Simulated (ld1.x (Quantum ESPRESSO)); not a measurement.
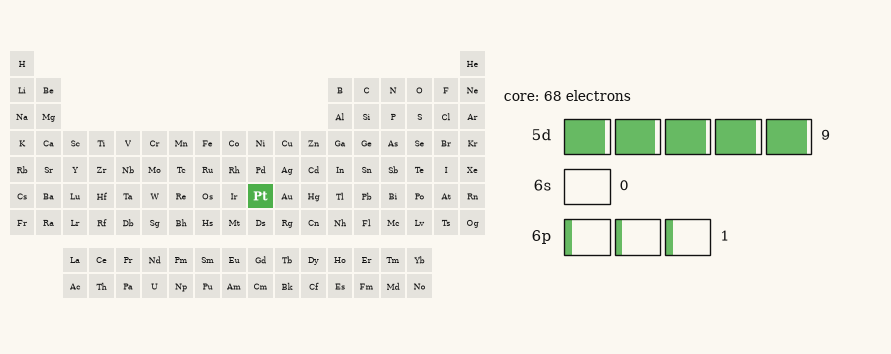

**Figure 1.** Left, the place of platinum in the periodic table; right, the valence shells of the reference configuration: a box for each of the 2l + 1 orbitals, shaded by the share of the shell that is filled, with the electron count at the right.

**Pseudopotential generation for Pt (part 1 of 2)**

System: platinum (Pt, Z = 78), core [Xe] 4f14, reference valence 5d9 6s0 6p1, valence charge 10.
Method: PAW potential, LDA (PZ), fully relativistic, made with ld1.x (Quantum ESPRESSO) 7.5.

## Input
```
 &input
   title='Pt', zed=78., rel=2, dft='PZ', iswitch=3,
   config='[Xe] 4f14 5d9 6s0 6p1', rel_dist='average',
   nld=5, rlderiv=3.10, eminld=-3.0, emaxld=5.0, deld=0.02
 /
 &inputp
   pseudotype=3, lpaw=.true., tm=.true., lloc=-1, rcloc=1.50,
   nlcc=.true., new_core_ps=.true., rcore=1.24,
   which_augfun='PSQ', rmatch_augfun_nc=.true.,
   file_pseudopw='Pt.UPF', file_wfcaegen='ae.wfc', file_wfcncgen='nc.wfc', file_beta='beta', file_chi='chi', file_wfcusgen='us.wfc'
 /
6
6S  1  0   0.00   0.00  1.75  1.95  0.0
6S  1  0   0.00   0.75  1.75  1.95  0.0
6P  2  1   1.00   0.00  2.25  2.85  0.0
6P  2  1   0.00   0.70  2.25  2.85  0.0
5D  3  2   9.00   0.00  1.65  1.90  0.0
5D  3  2   0.00   2.80  1.65  1.90  0.0
 &test
   configts(1)='5d9 6s0 6p1'
 /
```

## Input of the test run
```
 &input
   title='Pt', zed=78., rel=2, dft='PZ', iswitch=2,
   config='[Xe] 4f14 5d9 6s0 6p1', rel_dist='average'
 /
 &test
   file_pseudo='Pt.UPF', nconf=8,
   configts(1)='5d9 6s0 6p1',
   configts(2)='5d9 6s1 6p0',
   configts(3)='5d9 6s0 6p0',
   configts(4)='5d8 6s0 6p0',
   configts(5)='5d8 6s2 6p0',
   configts(6)='5d9 6s0.5 6p0',
   configts(7)='5d8 6s1 6p1',
   configts(8)='5d9.5 6s0.5 6p0'
 /
```

Command:
```bash
ld1.x < Pt.in > Pt.out
```

## Log
```
     Program LD1 v.7.5
     --------------------------- All-electron run ----------------------------

     Pt
     dirac relativistic calculation

     atomic number is 78.00
     dft =PZ   lsd =0 sic =0 latt =0  beta=0.20 tr2=1.0E-14
     Exchange-correlation= PZ
                           (   1   1   0   0   0   0   0)
     mesh =1277 r(mesh) =  98.81913 a.u. xmin = -7.00 dx = 0.01250
     1 Ry =  13.60569312 eV, c = 137.03599908

     n l j   nl                  e(Ry)          e(Ha)          e(eV)
     Spin orbit split results
     1 0 0.5 1S 1( 2.00)     -5751.5102     -2875.7551    -78253.2821
     2 0 0.5 2S 1( 2.00)     -1009.8218      -504.9109    -13739.3253
     2 1 0.5 2P 1( 2.00)      -968.0516      -484.0258    -13171.0133
     2 1 1.5 2P 1( 4.00)      -841.0919      -420.5460    -11443.6383
     3 0 0.5 3S 1( 2.00)      -237.2609      -118.6304     -3228.0990
     3 1 0.5 3P 1( 2.00)      -218.4924      -109.2462     -2972.7406
     3 1 1.5 3P 1( 4.00)      -190.5901       -95.2950     -2593.1103
     4 0 0.5 4S 1( 2.00)       -51.0463       -25.5231      -694.5201
     4 1 0.5 4P 1( 2.00)       -43.0895       -21.5448      -586.2630
     4 1 1.5 4P 1( 4.00)       -36.4259       -18.2130      -495.6000
     3 2 1.5 3D 1( 4.00)      -159.2677       -79.6339     -2166.9480
     3 2 2.5 3D 1( 6.00)      -153.2498       -76.6249     -2085.0698
     5 0 0.5 5S 1( 2.00)        -7.6384        -3.8192      -103.9257
     5 1 0.5 5P 1( 2.00)        -5.0917        -2.5458       -69.2755
     5 1 1.5 5P 1( 4.00)        -3.9820        -1.9910       -54.1784
     4 2 1.5 4D 1( 4.00)       -23.3785       -11.6893      -318.0811
     4 2 2.5 4D 1( 6.00)       -22.1395       -11.0697      -301.2228
     4 3 2.5 4F 1( 6.00)        -5.4530        -2.7265       -74.1912
     4 3 3.5 4F 1( 8.00)        -5.1988        -2.5994       -70.7333
     5 2 1.5 5D 1( 3.60)        -0.6702        -0.3351        -9.1190
     5 2 2.5 5D 1( 5.40)        -0.5700        -0.2850        -7.7551
     6 0 0.5 6S 1( 0.00)        -0.5449        -0.2724        -7.4136
     6 1 0.5 6P 1( 0.33)        -0.1843        -0.0922        -2.5079
     6 1 1.5 6P 1( 0.67)        -0.1364        -0.0682        -1.8559
     Averaged results
     1 0     1S 1( 2.00)     -5751.5102     -2875.7551    -78253.2821
     2 0     2S 1( 2.00)     -1009.8218      -504.9109    -13739.3253
     2 1     2P 1( 6.00)      -883.4118      -441.7059    -12019.4300
     3 0     3S 1( 2.00)      -237.2609      -118.6304     -3228.0990
     3 1     3P 1( 6.00)      -199.8909       -99.9454     -2719.6537
     4 0     4S 1( 2.00)       -51.0463       -25.5231      -694.5201
     4 1     4P 1( 6.00)       -38.6471       -19.3236      -525.8210
     3 2     3D 1(10.00)      -155.6570       -77.8285     -2117.8211
     5 0     5S 1( 2.00)        -7.6384        -3.8192      -103.9257
     5 1     5P 1( 6.00)        -4.3519        -2.1760       -59.2107
     4 2     4D 1(10.00)       -22.6351       -11.3175      -307.9661
     4 3     4F 1(14.00)        -5.3077        -2.6539       -72.2152
     5 2     5D 1( 9.00)        -0.6101        -0.3050        -8.3006
     6 0     6S 1( 0.00)        -0.5449        -0.2724        -7.4136
     6 1     6P 1( 1.00)        -0.1524        -0.0762        -2.0732

     final scf error:  1.0E-15 reached in  32 iterations

     Etot =  -36872.500459 Ry,  -18436.250230 Ha, -501675.925927 eV

     Ekin =   42191.550935 Ry,   21095.775468 Ha,  574045.294406 eV
     Encl =  -92735.047656 Ry,  -46367.523828 Ha,-1261724.600155 eV
     Eh   =   14364.422178 Ry,    7182.211089 Ha,  195437.920047 eV
     Exc  =    -693.425917 Ry,    -346.712958 Ha,   -9434.540224 eV

     normalization and overlap integrals

     s(1S/1S) =  1.000000  <r> =   0.0172  <r2> =    0.0004  r(max) =   0.0106
     s(2S/2S) =  1.000000  <r> =   0.0717  <r2> =    0.0061  r(max) =   0.0612
     s(2P/2P) =  1.000000  <r> =   0.0591  <r2> =    0.0044  r(max) =   0.0459
     s(2P/2P) =  1.000000  <r> =   0.0675  <r2> =    0.0055  r(max) =   0.0526
     s(3S/3S) =  1.000000  <r> =   0.1867  <r2> =    0.0400  r(max) =   0.1726
     s(3P/3P) =  1.000000  <r> =   0.1769  <r2> =    0.0365  r(max) =   0.1622
     s(3P/3P) =  1.000000  <r> =   0.1924  <r2> =    0.0430  r(max) =   0.1770
     s(4S/4S) =  1.000000  <r> =   0.4152  <r2> =    0.1948  r(max) =   0.3890
     s(4P/4P) =  1.000000  <r> =   0.4180  <r2> =    0.1991  r(max) =   0.3890
     s(4P/4P) =  1.000000  <r> =   0.4522  <r2> =    0.2326  r(max) =   0.4193
     s(3D/3D) =  1.000000  <r> =   0.1677  <r2> =    0.0330  r(max) =   0.1378
     s(3D/3D) =  1.000000  <r> =   0.1724  <r2> =    0.0348  r(max) =   0.1413
     s(5S/5S) =  1.000000  <r> =   0.9524  <r2> =    1.0188  r(max) =   0.8657
     s(5P/5P) =  1.000000  <r> =   1.0335  <r2> =    1.2094  r(max) =   0.9215
     s(5P/5P) =  1.000000  <r> =   1.1350  <r2> =    1.4608  r(max) =   1.0058
     s(4D/4D) =  1.000000  <r> =   0.4619  <r2> =    0.2470  r(max) =   0.4141
     s(4D/4D) =  1.000000  <r> =   0.4732  <r2> =    0.2591  r(max) =   0.4246
     s(4F/4F) =  1.000000  <r> =   0.5126  <r2> =    0.3203  r(max) =   0.3842
     s(4F/4F) =  1.000000  <r> =   0.5200  <r2> =    0.3297  r(max) =   0.3890
     s(5D/5D) =  1.000000  <r> =   1.6268  <r2> =    3.1835  r(max) =   1.2439
     s(5D/5D) =  1.000000  <r> =   1.7088  <r2> =    3.5346  r(max) =   1.2754
     s(6S/6S) =  1.000000  <r> =   2.8288  <r2> =    9.1785  r(max) =   2.3532
     s(6P/6P) =  1.000000  <r> =   4.0082  <r2> =   18.9943  r(max) =   3.0596
     s(6P/6P) =  1.000000  <r> =   4.6275  <r2> =   25.3134  r(max) =   3.5548

     ------------------------ End of All-electron run ------------------------

     --------------------- Generating PAW atomic setup --------------------

      Generating local potential from pseudized AE potential:
      Matching radius rcloc =   1.5000

      Local pseudo, rcloc= 1.482 Estimated cut-off energy=    11.51 Ry

      Computing core charge for nlcc:

       r > 1.24 : true rho core
      Core charge pseudized with two Bessel functions
      Integrated core pseudo-charge :  17.05

     Fully relativistic calculation: |psi|^2

     Wfc 6S LC norm =  0.99993846 SC norm =  0.00005986 missing  0.00000167
     Speed at rcutus      0.779 a.u.,  v/c =  0.005683,  (v/c)^2 =  0.00003229

     Wfc 6P LC norm =  0.99997149 SC norm =  0.00002840 missing  0.00000011
     Speed at rcutus      0.429 a.u.,  v/c =  0.003132,  (v/c)^2 =  0.00000981

     Wfc 6P LC norm =  0.99997938 SC norm =  0.00001772 missing  0.00000290
     Speed at rcutus      0.386 a.u.,  v/c =  0.002813,  (v/c)^2 =  0.00000791

     Wfc 5D LC norm =  0.99979851 SC norm =  0.00020147 missing  0.00000003
     Speed at rcutus      0.811 a.u.,  v/c =  0.005915,  (v/c)^2 =  0.00003499

     Wfc 5D LC norm =  0.99981582 SC norm =  0.00018335 missing  0.00000083
     Speed at rcutus      0.854 a.u.,  v/c =  0.006234,  (v/c)^2 =  0.00003886
      Wfc-us  6S rcutus= 1.951  Estimated cut-off energy=    31.46 Ry
      Wfc-us  6S rcutus= 1.951  Estimated cut-off energy=    12.16 Ry
      Wfc-us  6P rcutus= 2.839  Estimated cut-off energy=     9.17 Ry
      Wfc-us  6P rcutus= 2.839  Estimated cut-off energy=     8.94 Ry
      Wfc-us  6P rcutus= 2.839  Estimated cut-off energy=    10.84 Ry
      Wfc-us  6P rcutus= 2.839  Estimated cut-off energy=    10.17 Ry
      Wfc-us  5D rcutus= 1.903  Estimated cut-off energy=    32.11 Ry
      Wfc-us  5D rcutus= 1.903  Estimated cut-off energy=    31.95 Ry
      Wfc-us  5D rcutus= 1.903  Estimated cut-off energy=    57.28 Ry
      Wfc-us  5D rcutus= 1.903  Estimated cut-off energy=    56.37 Ry

     Required augmentation: PSQ   radius:    2.850000
      Problem with multipole  5  1: 10  2 l3=  3      0.0000128

     Q pseudized with Bessel functions
     Expected ecutrho=     179.5536 due to l1=  2   l2=  2

     Estimated PAW energy = -731.650363 Ryd

     The PAW screened D coefficients
     7.93321    -0.39381     0.00000     0.00000     0.00000     0.00000
     0.00000     0.00000     0.00000     0.00000
    -0.39381     0.61076     0.00000     0.00000     0.00000     0.00000
     0.00000     0.00000     0.00000     0.00000
     0.00000     0.00000     0.39284     0.00000     0.48718     0.00000
     0.00000     0.00000     0.00000     0.00000
     0.00000     0.00000     0.00000     0.20038     0.00000     0.30621
     0.00000     0.00000     0.00000     0.00000
     0.00000     0.00000     0.48718     0.00000     0.60994     0.00000
     0.00000     0.00000     0.00000     0.00000
     0.00000     0.00000     0.00000     0.30621     0.00000     0.47032
     0.00000     0.00000     0.00000     0.00000
     0.00000     0.00000     0.00000     0.00000     0.00000     0.00000
     0.02321     0.00000     0.66028     0.00000
     0.00000     0.00000     0.00000     0.00000     0.00000     0.00000
     0.00000     0.12077     0.00000     0.62082
     0.00000     0.00000     0.00000     0.00000     0.00000     0.00000
     0.66028     0.00000    -0.11859     0.00000
     0.00000     0.00000     0.00000     0.00000     0.00000     0.00000
     0.00000     0.62082     0.00000     0.10134

     The PAW descreened D coefficients (US)
    -2.64867     1.04350     0.00000     0.00000     0.00000     0.00000
     0.00000     0.00000     0.00000     0.00000
     1.04350     2.00752     0.00000     0.00000     0.00000     0.00000
     0.00000     0.00000     0.00000     0.00000
     0.00000     0.00000     0.46784     0.00000     0.49958     0.00000
     0.00000     0.00000     0.00000     0.00000
     0.00000     0.00000     0.00000     0.47420     0.00000     0.63381
     0.00000     0.00000     0.00000     0.00000
     0.00000     0.00000     0.49958     0.00000     0.52036     0.00000
     0.00000     0.00000     0.00000     0.00000
     0.00000     0.00000     0.00000     0.63381     0.00000     0.83910
     0.00000     0.00000     0.00000     0.00000
     0.00000     0.00000     0.00000     0.00000     0.00000     0.00000
     9.98378     0.00000     0.99646     0.00000
     0.00000     0.00000     0.00000     0.00000     0.00000     0.00000
     0.00000     1.96346     0.00000     1.00403
     0.00000     0.00000     0.00000     0.00000     0.00000     0.00000
     0.99646     0.00000   -26.09723     0.00000
     0.00000     0.00000     0.00000     0.00000     0.00000     0.00000
     0.00000     1.00403     0.00000    -4.99970

     ------------------- End of pseudopotential generation -------------------

     --------------------------- All-electron run ----------------------------

     Pt
     dirac relativistic calculation

     atomic number is 78.00
     dft = SLA  PZ   NOGX NOGC   lsd =0 sic =0 latt =0  beta=0.20 tr2=1.0E-14
     Exchange-correlation=  SLA  PZ   NOGX NOGC
                           (   1   1   0   0   0   0   0)
     mesh =1277 r(mesh) =  98.81913 a.u. xmin = -7.00 dx = 0.01250
     1 Ry =  13.60569312 eV, c = 137.03599908

     n l j   nl                  e(Ry)          e(Ha)          e(eV)
     Spin orbit split results
     1 0 0.5 1S 1( 2.00)     -5751.5102     -2875.7551    -78253.2821
     2 0 0.5 2S 1( 2.00)     -1009.8218      -504.9109    -13739.3253
     2 1 0.5 2P 1( 2.00)      -968.0516      -484.0258    -13171.0133
     2 1 1.5 2P 1( 4.00)      -841.0919      -420.5460    -11443.6383
     3 0 0.5 3S 1( 2.00)      -237.2609      -118.6304     -3228.0990
     3 1 0.5 3P 1( 2.00)      -218.4924      -109.2462     -2972.7406
     3 1 1.5 3P 1( 4.00)      -190.5901       -95.2950     -2593.1103
     4 0 0.5 4S 1( 2.00)       -51.0463       -25.5231      -694.5201
     4 1 0.5 4P 1( 2.00)       -43.0895       -21.5448      -586.2630
     4 1 1.5 4P 1( 4.00)       -36.4259       -18.2130      -495.6000
     3 2 1.5 3D 1( 4.00)      -159.2677       -79.6339     -2166.9480
     3 2 2.5 3D 1( 6.00)      -153.2498       -76.6249     -2085.0698
     5 0 0.5 5S 1( 2.00)        -7.6384        -3.8192      -103.9257
     5 1 0.5 5P 1( 2.00)        -5.0917        -2.5458       -69.2755
     5 1 1.5 5P 1( 4.00)        -3.9820        -1.9910       -54.1784
     4 2 1.5 4D 1( 4.00)       -23.3785       -11.6893      -318.0811
     4 2 2.5 4D 1( 6.00)       -22.1395       -11.0697      -301.2228
     4 3 2.5 4F 1( 6.00)        -5.4530        -2.7265       -74.1912
     4 3 3.5 4F 1( 8.00)        -5.1988        -2.5994       -70.7333
     5 2 1.5 5D 1( 3.60)        -0.6702        -0.3351        -9.1190
     5 2 2.5 5D 1( 5.40)        -0.5700        -0.2850        -7.7551
     6 0 0.5 6S 1( 0.00)        -0.5449        -0.2724        -7.4136
     6 1 0.5 6P 1( 0.33)        -0.1843        -0.0922        -2.5079
     6 1 1.5 6P 1( 0.67)        -0.1364        -0.0682        -1.8559
     Averaged results
     1 0     1S 1( 2.00)     -5751.5102     -2875.7551    -78253.2821
     2 0     2S 1( 2.00)     -1009.8218      -504.9109    -13739.3253
     2 1     2P 1( 6.00)      -883.4118      -441.7059    -12019.4300
     3 0     3S 1( 2.00)      -237.2609      -118.6304     -3228.0990
     3 1     3P 1( 6.00)      -199.8909       -99.9454     -2719.6537
     4 0     4S 1( 2.00)       -51.0463       -25.5231      -694.5201
     4 1     4P 1( 6.00)       -38.6471       -19.3236      -525.8210
     3 2     3D 1(10.00)      -155.6570       -77.8285     -2117.8211
     5 0     5S 1( 2.00)        -7.6384        -3.8192      -103.9257
     5 1     5P 1( 6.00)        -4.3519        -2.1760       -59.2107
     4 2     4D 1(10.00)       -22.6351       -11.3175      -307.9661
     4 3     4F 1(14.00)        -5.3077        -2.6539       -72.2152
     5 2     5D 1( 9.00)        -0.6101        -0.3050        -8.3006
     6 0     6S 1( 0.00)        -0.5449        -0.2724        -7.4136
     6 1     6P 1( 1.00)        -0.1524        -0.0762        -2.0732

     final scf error:  1.0E-15 reached in  32 iterations

     Etot =  -36872.500459 Ry,  -18436.250230 Ha, -501675.925927 eV

     Ekin =   42191.550935 Ry,   21095.775468 Ha,  574045.294406 eV
     Encl =  -92735.047656 Ry,  -46367.523828 Ha,-1261724.600155 eV
     Eh   =   14364.422178 Ry,    7182.211089 Ha,  195437.920047 eV
     Exc  =    -693.425917 Ry,    -346.712958 Ha,   -9434.540224 eV

     normalization and overlap integrals

     s(1S/1S) =  1.000000  <r> =   0.0172  <r2> =    0.0004  r(max) =   0.0106
     s(2S/2S) =  1.000000  <r> =   0.0717  <r2> =    0.0061  r(max) =   0.0612
     s(2P/2P) =  1.000000  <r> =   0.0591  <r2> =    0.0044  r(max) =   0.0459
     s(2P/2P) =  1.000000  <r> =   0.0675  <r2> =    0.0055  r(max) =   0.0526
     s(3S/3S) =  1.000000  <r> =   0.1867  <r2> =    0.0400  r(max) =   0.1726
     s(3P/3P) =  1.000000  <r> =   0.1769  <r2> =    0.0365  r(max) =   0.1622
     s(3P/3P) =  1.000000  <r> =   0.1924  <r2> =    0.0430  r(max) =   0.1770
     s(4S/4S) =  1.000000  <r> =   0.4152  <r2> =    0.1948  r(max) =   0.3890
     s(4P/4P) =  1.000000  <r> =   0.4180  <r2> =    0.1991  r(max) =   0.3890
     s(4P/4P) =  1.000000  <r> =   0.4522  <r2> =    0.2326  r(max) =   0.4193
     s(3D/3D) =  1.000000  <r> =   0.1677  <r2> =    0.0330  r(max) =   0.1378
     s(3D/3D) =  1.000000  <r> =   0.1724  <r2> =    0.0348  r(max) =   0.1413
     s(5S/5S) =  1.000000  <r> =   0.9524  <r2> =    1.0188  r(max) =   0.8657
     s(5P/5P) =  1.000000  <r> =   1.0335  <r2> =    1.2094  r(max) =   0.9215
     s(5P/5P) =  1.000000  <r> =   1.1350  <r2> =    1.4608  r(max) =   1.0058
     s(4D/4D) =  1.000000  <r> =   0.4619  <r2> =    0.2470  r(max) =   0.4141
     s(4D/4D) =  1.000000  <r> =   0.4732  <r2> =    0.2591  r(max) =   0.4246
     s(4F/4F) =  1.000000  <r> =   0.5126  <r2> =    0.3203  r(max) =   0.3842
     s(4F/4F) =  1.000000  <r> =   0.5200  <r2> =    0.3297  r(max) =   0.3890
     s(5D/5D) =  1.000000  <r> =   1.6268  <r2> =    3.1835  r(max) =   1.2439
     s(5D/5D) =  1.000000  <r> =   1.7088  <r2> =    3.5346  r(max) =   1.2754
     s(6S/6S) =  1.000000  <r> =   2.8288  <r2> =    9.1785  r(max) =   2.3532
     s(6P/6P) =  1.000000  <r> =   4.0082  <r2> =   18.9943  r(max) =   3.0596
     s(6P/6P) =  1.000000  <r> =   4.6275  <r2> =   25.3134  r(max) =   3.5548

     ------------------------ End of All-electron run ------------------------

     Computing logarithmic derivative in   3.11759

       Warning: n=1, l=0 expected 0 nodes, found 1
       Setting wfc to zero for this iteration
       (This warning will only be printed once per wavefunction)

       Zero norm: self consistency problem; state:  3 (l=  0, j=0.5)
     Computing logarithmic derivative in   3.11759
     Computing the partial wave expansion
     R is outside the sphere for l=    0 j= 0.50
     R is outside the sphere for l=    0 j= 0.50
     R is outside the sphere for l=    1 j= 0.50
     R is outside the sphere for l=    1 j= 0.50
     R is outside the sphere for l=    1 j= 1.50
     R is outside the sphere for l=    1 j= 1.50
     R is outside the sphere for l=    2 j= 1.50
     R is outside the sphere for l=    2 j= 1.50
     R is outside the sphere for l=    2 j= 2.50
     R is outside the sphere for l=    2 j= 2.50

     ---------------------- Testing the pseudopotential ----------------------

     Pt
     dirac relativistic calculation

     atomic number is 78.00   valence charge is 10.00
     dft = SLA  PZ   NOGX NOGC   lsd =0 sic =0 latt =0  beta=0.20 tr2=1.0E-14
     mesh =1277 r(mesh) =  98.81913 xmin = -7.00 dx = 0.01250

     n l  j  nl             e AE (Ry)       e PS (Ry)    De AE-PS (Ry)
     3 2 1.5 5D   1( 3.60)       -0.67023       -0.67024        0.00000
     3 2 2.5 5D   1( 5.40)       -0.56999       -0.56999        0.00001
     1 0 0.5 6S   1( 0.00)       -0.54489       -0.54489        0.00000
     2 1 0.5 6P   1( 0.33)       -0.18433       -0.18433       -0.00000
     2 1 1.5 6P   1( 0.67)       -0.13641       -0.13641        0.00000

     eps = 1.5E-15  iter =  4

     Etot =  -36872.500459 Ry,  -18436.250230 Ha, -501675.925927 eV
     Etotps =  -731.650383 Ry,    -365.825192 Ha,   -9954.610587 eV

     Ekin =     133.139034 Ry,      66.569517 Ha,    1811.448840 eV
     Encl =    -220.459464 Ry,    -110.229732 Ha,   -2999.503818 eV
     Ehrt =      49.095962 Ry,      24.547981 Ha,     667.984586 eV
     Ecxc =    -693.425914 Ry,    -346.712957 Ha,   -9434.540195 eV
     (Ecc =     -34.691666 Ry,     -17.345833 Ha,    -472.004166 eV)

     ---------------------- End of pseudopotential test ----------------------
```

## Output of the test run (extracts)
```
     ---------------------- Testing the pseudopotential ----------------------

     Pt
     dirac relativistic calculation

     atomic number is 78.00   valence charge is 10.00
     dft =SLA  PZ   NOGX NOGC   lsd =0 sic =0 latt =0  beta=0.20 tr2=1.0E-14
     mesh =1277 r(mesh) =  98.81913 xmin = -7.00 dx = 0.01250

     n l  j  nl             e AE (Ry)       e PS (Ry)    De AE-PS (Ry)
     3 2 1.5 5D   1( 3.60)       -0.67023       -0.67024        0.00000
     3 2 2.5 5D   1( 5.40)       -0.56999       -0.56999        0.00001
     1 0 0.5 6S   1( 0.00)       -0.54489       -0.54489        0.00000
     2 1 0.5 6P   1( 0.33)       -0.18433       -0.18433       -0.00000
     2 1 1.5 6P   1( 0.67)       -0.13641       -0.13641        0.00000

     eps = 1.5E-15  iter =  4

     Etot =  -36872.500464 Ry,  -18436.250232 Ha, -501675.925984 eV
     Etotps =  -731.650383 Ry,    -365.825192 Ha,   -9954.610588 eV

     Ekin =     133.139034 Ry,      66.569517 Ha,    1811.448839 eV
     Encl =    -220.459464 Ry,    -110.229732 Ha,   -2999.503818 eV
     Ehrt =      49.095962 Ry,      24.547981 Ha,     667.984586 eV
     Ecxc =    -693.425914 Ry,    -346.712957 Ha,   -9434.540195 eV
     (Ecc =     -34.691666 Ry,     -17.345833 Ha,    -472.004166 eV)
```

(Continued in part 2.) Outcome of the run: generated; ld1.x warns of wrong node counts.

The calculation behind this took 2.9 s (wall time) on one thread (processor not recorded).
